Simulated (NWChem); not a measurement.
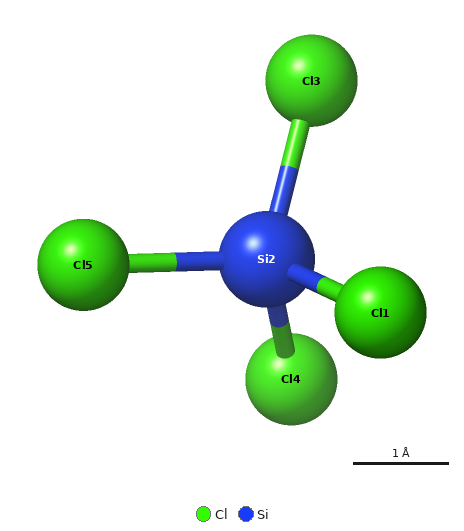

**Figure 1.** The structure as given in the input (ball-and-stick view, seen at a tilt; atoms are numbered from 1 in the order of the input). Bond lengths as drawn: Cl–Si 2.02 Å.

# Single-point calculation, with input and output: SiCl₄ (charge +1)

The run: single-point calculation of SiCl₄, charge +1, multiplicity 2. Method and program: revPBE/cc-pVDZ, UKS (NWChem 7.3.0).

The run did not end well. The geometry is that of the parent species in another charge or spin state. The geometry comes from this level: PBE0-D4/def2-TZVP.

Input:
```
start geom
title "Cl4Si energy"
memory stack 880 mb heap 220 mb global 1100 mb
charge 1
geometry units angstrom noautosym nocenter noautoz
load format xyz geom.xyz
end
basis spherical bse
Cl library cc-pVDZ
Si library cc-pVDZ
end
dft
xc revpbe cpbe96
mult 2
grid fine
convergence energy 1e-08
maxiter 100
mulliken
print medium
end
task dft energy
```

File geom.xyz:
```
5
Cl4Si energy
Cl    -0.962600    -0.087600     1.762300
Si     0.010000    -0.014700    -0.008300
Cl     1.655400    -1.185900     0.078100
Cl    -1.212100    -0.676900    -1.476100
Cl     0.559300     1.891400    -0.397500
```

Launched with:
```bash
nwchem geom.nw > geom.out
```

The program's output:
```
Northwest Computational Chemistry Package (NWChem) 7.3.0
             --------------------------------------------------------

           Job information
           ---------------

    nwchem branch   = 7.3.0
    use scalapack   = T
    input           = geom.nw
    prefix          = geom.
    data base       = ./geom.db
    status          = startup
    nproc           =        1

           Memory information
           ------------------

    heap     =     28835836 doubles =      220.0 Mbytes
    stack    =    115343361 doubles =      880.0 Mbytes
    global   =    144179200 doubles =     1100.0 Mbytes (distinct from heap & stack)
    total    =    288358397 doubles =     2200.0 Mbytes
    verify   = yes
    hardfail = no

           Directory information
           ---------------------

  0 permanent = .
  0 scratch   = .

                                NWChem Input Module
                                -------------------

                                   Cl4Si energy
                                   ------------

 Scaling coordinates for geometry "geometry" by  1.889725989
 (inverse scale =  0.529177249)

                             Geometry "geometry" -> ""
                             -------------------------

 Output coordinates in angstroms (scale by  1.889725989 to convert to a.u.)

  No.       Tag          Charge          X              Y              Z
 ---- ---------------- ---------- -------------- -------------- --------------
    1 Cl                  17.0000    -0.96260000    -0.08760000     1.76230000
    2 Si                  14.0000     0.01000000    -0.01470000    -0.00830000
    3 Cl                  17.0000     1.65540000    -1.18590000     0.07810000
    4 Cl                  17.0000    -1.21210000    -0.67690000    -1.47610000
    5 Cl                  17.0000     0.55930000     1.89140000    -0.39750000

      Atomic Mass
      -----------

      Cl                34.968850
      Si                27.976930

 Effective nuclear repulsion energy (a.u.)     527.1780155443

            Nuclear Dipole moment (a.u.)
            ----------------------------
        X                 Y               Z
 ---------------- ---------------- ----------------
     1.5495753106    -2.2843007750    -1.2861475078

            XYZ format geometry
            -------------------
     5
 geometry
 Cl                   -0.96260000    -0.08760000     1.76230000
 Si                    0.01000000    -0.01470000    -0.00830000
 Cl                    1.65540000    -1.18590000     0.07810000
 Cl                   -1.21210000    -0.67690000    -1.47610000
 Cl                    0.55930000     1.89140000    -0.39750000

 ==============================================================================
                                internuclear distances
 ------------------------------------------------------------------------------
       center one      |      center two      | atomic units |  angstroms
 ------------------------------------------------------------------------------
    2 Si               |   1 Cl               |     3.82000  |     2.02146
    3 Cl               |   2 Si               |     3.82011  |     2.02151
    4 Cl               |   2 Si               |     3.82009  |     2.02150
    5 Cl               |   2 Si               |     3.82006  |     2.02149
 ------------------------------------------------------------------------------
                         number of included internuclear distances:          4
 ==============================================================================

 ==============================================================================
                                 internuclear angles
 ------------------------------------------------------------------------------
        center 1       |       center 2       |       center 3       |  degrees
 ------------------------------------------------------------------------------
    1 Cl               |   2 Si               |   3 Cl               |   109.47
    1 Cl               |   2 Si               |   4 Cl               |   109.47
    1 Cl               |   2 Si               |   5 Cl               |   109.47
    3 Cl               |   2 Si               |   4 Cl               |   109.47
    3 Cl               |   2 Si               |   5 Cl               |   109.47
    4 Cl               |   2 Si               |   5 Cl               |   109.47
 ------------------------------------------------------------------------------
                            number of included internuclear angles:          6
 ==============================================================================

                      Basis "ao basis" -> "" (spherical)
                      -----
  [basis functions not shown]

 Summary of "ao basis" -> "" (spherical)
 ------------------------------------------------------------------------------
       Tag                 Description            Shells   Functions and Types
 ---------------- ------------------------------  ------  ---------------------
 Cl                         cc-pVDZ                  8       18   4s3p1d
 Si                         cc-pVDZ                  8       18   4s3p1d

  pbe96 is a nonlocal functional; adding pw91lda local functional.

                                 NWChem DFT Module
                                 -----------------

                                   Cl4Si energy

 Summary of "ao basis" -> "ao basis" (spherical)
 ------------------------------------------------------------------------------
       Tag                 Description            Shells   Functions and Types
 ---------------- ------------------------------  ------  ---------------------
 Cl                         cc-pVDZ                  8       18   4s3p1d
 Si                         cc-pVDZ                  8       18   4s3p1d

  Caching 1-el integrals
  itol2e modified to match energy
  convergence criterion.
  tol_rho modified to match energy
  convergence criterion.

            General Information
            -------------------
          SCF calculation type: DFT
          Wavefunction type:  spin polarized.
          No. of atoms     :     5
          No. of electrons :    81
           Alpha electrons :    41
            Beta electrons :    40
          Charge           :     1
          Spin multiplicity:     2
          Use of symmetry is: off; symmetry adaption is: off
          Maximum number of iterations: 100
          AO basis - number of functions:    90
                     number of shells:    40
          Convergence on energy requested:  1.00D-08
          Convergence on density requested:  1.00D-05
          Convergence on gradient requested:  5.00D-04

              XC Information
              --------------
                        RevPBE Exchange Functional  1.000
            Perdew 1991 LDA Correlation Functional  1.000 local
           PerdewBurkeErnz. Correlation Functional  1.000 non-local

             Grid Information
             ----------------
          Grid used for XC integration:  fine
          Radial quadrature: Mura-Knowles
          Angular quadrature: Lebedev.
          Tag              B.-S. Rad. Rad. Pts. Rad. Cut. Ang. Pts.
          ---              ---------- --------- --------- ---------
          Cl                  1.00      123          10.0       770
          Si                  1.10      123           8.0       770
          Grid pruning is: on
          Number of quadrature shells:   615
          Spatial weights used:  Erf1

          Convergence Information
          -----------------------
          Convergence aids based upon iterative change in
          total energy or number of iterations.
          Levelshifting, if invoked, occurs when the
          HOMO/LUMO gap drops below (HL_TOL):  1.00D-02
          DIIS, if invoked, will attempt to extrapolate
          using up to (NFOCK): 10 stored Fock matrices.

                    Damping( 0%)  Levelshifting(0.5)       DIIS
                  --------------- ------------------- ---------------
          dE  on:    start            ASAP                start
          dE off:    2 iters        100 iters           100 iters

      Screening Tolerance Information
      -------------------------------
          Density screening/tol_rho:  1.00D-11
          AO Gaussian exp screening on grid/accAOfunc:  18
          CD Gaussian exp screening on grid/accCDfunc:  20
          XC Gaussian exp screening on grid/accXCfunc:  20
          Schwarz screening/accCoul:  1.00D-09

      Superposition of Atomic Density Guess
      -------------------------------------

 Sum of atomic energies:       -2126.73545383

 Renormalizing density from      82.00 to     81

      Non-variational initial energy
      ------------------------------

 Total energy =   -2111.762576
 1-e energy   =   -3944.511806
 2-e energy   =    1305.571215
 HOMO         =      -0.687232
 LUMO         =      -0.240773

   Time after variat. SCF:      3.1

     ---------------------------------------------
      Total Density - Mulliken Population Analysis
     ---------------------------------------------

    Atom       Charge   Shell Charges
 -----------   ------   -------------------------------------------------------
    1 Cl  17    16.93   2.00  2.01  1.03  0.89  5.99  3.14  1.85  0.02
    2 Si  14    12.88   2.00  2.00  0.76  0.14  6.00  1.08  0.38  0.52
    3 Cl  17    16.94   2.00  2.01  1.03  0.89  5.99  3.15  1.85  0.02
    4 Cl  17    16.97   2.00  2.01  1.03  0.89  5.99  3.17  1.86  0.02
    5 Cl  17    17.28   2.00  2.01  1.03  0.89  5.99  3.36  1.97  0.02

     --------------------------------------------
      Spin Density - Mulliken Population Analysis
     --------------------------------------------

    Atom       Charge   Shell Charges
 -----------   ------   -------------------------------------------------------
    1 Cl  17     0.35  -0.00  0.00  0.00 -0.00  0.00  0.22  0.13  0.00
    2 Si  14     0.00  -0.00  0.00 -0.00  0.00  0.00  0.00  0.00  0.00
    3 Cl  17     0.34   0.00 -0.00 -0.00  0.00  0.00  0.21  0.12  0.00
    4 Cl  17     0.31  -0.00 -0.00 -0.00  0.00  0.00  0.20  0.11  0.00
    5 Cl  17     0.00   0.00  0.00 -0.00 -0.00  0.00  0.00  0.00  0.00
   Time prior to 1st pass:      3.1

 Grid_pts file          = ./geom.gridpts.0
 Record size in doubles =  12289        No. of grid_pts per rec  =   3070
 Max. records in memory =    171        Max. recs in file   = *********

           Memory utilization after 1st SCF pass:
           Heap Space remaining (MW):        0.00                  20
          Stack Space remaining (MW):      115.34           115342436

   convergence    iter        energy       DeltaE   RMS-Dens  Diis-err    time
 ---------------- ----- ----------------- --------- --------- ---------  ------
 d= 0,ls=0.0,diis     1  -2129.5974075437 -2.66D+03  7.81D-03  3.23D-01    10.0
                                                     1.27D-02  3.34D-01
 d= 0,ls=0.5,diis     2  -2129.2370759987  3.60D-01  3.62D-03  7.31D-01    17.0
                                                     3.37D-03  5.91D-01
 d= 0,ls=0.5,diis     3  -2129.5763577007 -3.39D-01  1.97D-03  1.27D-01    23.9
                                                     1.89D-03  1.05D-01
 d= 0,ls=0.5,diis     4  -2129.6549041404 -7.85D-02  9.43D-04  2.23D-02    30.8
                                                     1.11D-03  2.48D-02
 d= 0,ls=0.5,diis     5  -2129.6757204004 -2.08D-02  3.60D-04  2.74D-03    37.8
                                                     7.36D-04  6.60D-03
  Resetting Diis
 d= 0,ls=0.5,diis     6  -2129.6830285960 -7.31D-03  3.05D-04  5.01D-04    45.0
                                                     5.22D-04  3.04D-03
 d= 0,ls=0.5,diis     7  -2129.6863662722 -3.34D-03  2.15D-04  3.83D-04    52.2
                                                     6.84D-04  2.75D-03
 d= 0,ls=0.5,diis     8  -2129.6899364341 -3.57D-03  1.63D-04  8.44D-04    59.5
                                                     4.78D-04  1.37D-03
 d= 0,ls=0.5,diis     9  -2129.6920543320 -2.12D-03  2.74D-04  7.76D-04    66.7
                                                     3.68D-04  9.63D-04
 d= 0,ls=0.5,diis    10  -2129.6936462419 -1.59D-03  2.28D-04  1.40D-04    73.9
                                                     3.05D-04  5.94D-04
 d= 0,ls=0.5,diis    11  -2129.6946025348 -9.56D-04  2.29D-04  2.91D-05    81.1
                                                     2.54D-04  5.71D-04
 d= 0,ls=0.5,diis    12  -2129.6949987538 -3.96D-04  1.51D-04  3.32D-04    88.3
                                                     2.03D-04  9.56D-04
 d= 0,ls=0.5,diis    13  -2129.6952636450 -2.65D-04  9.78D-05  6.48D-04    95.5
                                                     1.70D-04  1.23D-03
 d= 0,ls=0.5,diis    14  -2129.6955464212 -2.83D-04  7.35D-05  8.01D-04   102.7
                                                     1.46D-04  1.32D-03
 d= 0,ls=0.5,diis    15  -2129.6958093050 -2.63D-04  4.89D-05  8.69D-04   109.9
                                                     1.32D-04  1.33D-03
 d= 0,ls=0.5,diis    16  -2129.6960747006 -2.65D-04  4.53D-05  8.59D-04   117.1
                                                     1.18D-04  1.27D-03
 d= 0,ls=0.5,diis    17  -2129.6963287975 -2.54D-04  3.48D-05  8.07D-04   124.3
                                                     1.16D-04  1.17D-03
 d= 0,ls=0.5,diis    18  -2129.6966866818 -3.58D-04  3.40D-05  5.77D-04   131.5
                                                     1.02D-04  8.94D-04
 d= 0,ls=0.5,diis    19  -2129.6969081619 -2.21D-04  1.68D-05  5.10D-04   138.8
                                                     9.46D-05  7.78D-04
 d= 0,ls=0.5,diis    20  -2129.6971153157 -2.07D-04  3.54D-05  4.26D-04   146.0
                                                     8.00D-05  6.56D-04
 d= 0,ls=0.5,diis    21  -2129.6972040435 -8.87D-05  2.29D-05  4.69D-04   153.1
                                                     7.17D-05  6.63D-04
 d= 0,ls=0.5,diis    22  -2129.6973007552 -9.67D-05  1.44D-05  4.67D-04   160.3
                                                     6.70D-05  6.36D-04
 d= 0,ls=0.5,diis    23  -2129.6974098150 -1.09D-04  1.28D-05  4.28D-04   167.6
                                                     6.22D-05  5.77D-04
 d= 0,ls=0.5,diis    24  -2129.6975122874 -1.02D-04  7.00D-06  3.85D-04   174.8
                                                     6.00D-05  5.14D-04
 d= 0,ls=0.5,diis    25  -2129.6976180802 -1.06D-04  1.10D-05  3.27D-04   182.2
                                                     5.57D-05  4.40D-04
 d= 0,ls=0.5,diis    26  -2129.6976983781 -8.03D-05  1.31D-05  2.97D-04   189.3
                                                     5.04D-05  3.94D-04
 d= 0,ls=0.5,diis    27  -2129.6977601590 -6.18D-05  5.32D-06  2.77D-04   196.6
                                                     5.08D-05  3.63D-04
 d= 0,ls=0.5,diis    28  -2129.6978401297 -8.00D-05  9.95D-06  2.27D-04   203.8
                                                     4.48D-05  3.03D-04
 d= 0,ls=0.5,diis    29  -2129.6978863229 -4.62D-05  7.56D-06  2.16D-04   211.0
                                                     4.26D-05  2.83D-04
 d= 0,ls=0.5,diis    30  -2129.6979303464 -4.40D-05  7.23D-06  2.00D-04   218.3
                                                     4.15D-05  2.61D-04
 d= 0,ls=0.5,diis    31  -2129.6979791019 -4.88D-05  6.05D-06  1.75D-04   225.6
                                                     3.85D-05  2.29D-04
 d= 0,ls=0.5,diis    32  -2129.6980165145 -3.74D-05  8.68D-06  1.61D-04   232.8
                                                     3.55D-05  2.09D-04
 d= 0,ls=0.5,diis    33  -2129.6980418054 -2.53D-05  5.21D-06  1.59D-04   240.0
                                                     3.42D-05  2.01D-04
 d= 0,ls=0.5,diis    34  -2129.6980702292 -2.84D-05  5.72D-06  1.48D-04   247.3
                                                     3.25D-05  1.86D-04
 d= 0,ls=0.5,diis    35  -2129.6980939329 -2.37D-05  8.34D-06  1.42D-04   254.5
                                                     3.06D-05  1.76D-04
 d= 0,ls=0.5,diis    36  -2129.6981115014 -1.76D-05  4.00D-06  1.41D-04   261.7
                                                     3.03D-05  1.71D-04
 d= 0,ls=0.5,diis    37  -2129.6981346053 -2.31D-05  2.10D-05  1.31D-04   268.9
                                                     2.87D-05  1.58D-04
```

Outcome:

- outcome: stopped at the time limit
- basis functions: 90
- hardware: 1 thread of Intel Xeon (Sapphire Rapids), 16 GiB of memory available, shared host
- wall time: 4.5 min
- peak memory: 0.12 GiB

What went wrong:

The run was cut off by its time limit, so the output is incomplete.
